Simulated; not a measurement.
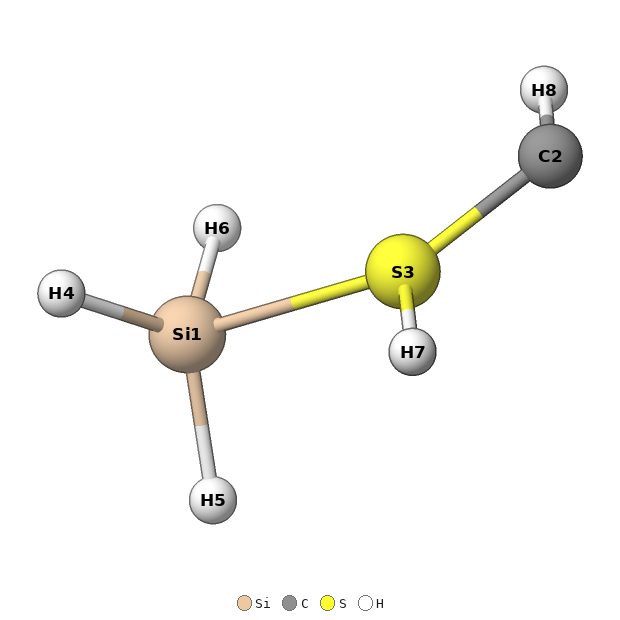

Numbered structure. The species has charge +1 and is a spin singlet. The geometry was computed by an optimisation with PBE0-D4/def2-TZVP. No frequency run is at hand to confirm it as a minimum.

Give the bond lengths.

| bond | length (Å) |
| --- | --- |
| Si1–S3 | 2.319 |
| Si1–H4 | 1.474 |
| Si1–H5 | 1.474 |
| Si1–H6 | 1.473 |
| C2–S3 | 1.624 |
| C2–H8 | 1.101 |
| S3–H7 | 1.351 |

The PBE0-D4/def2-TZVP run behind this (8 atoms in its input) took 25 s (wall time) on 2 threads of Arm Neoverse V1. The host was shared with other jobs. The program was a development build.
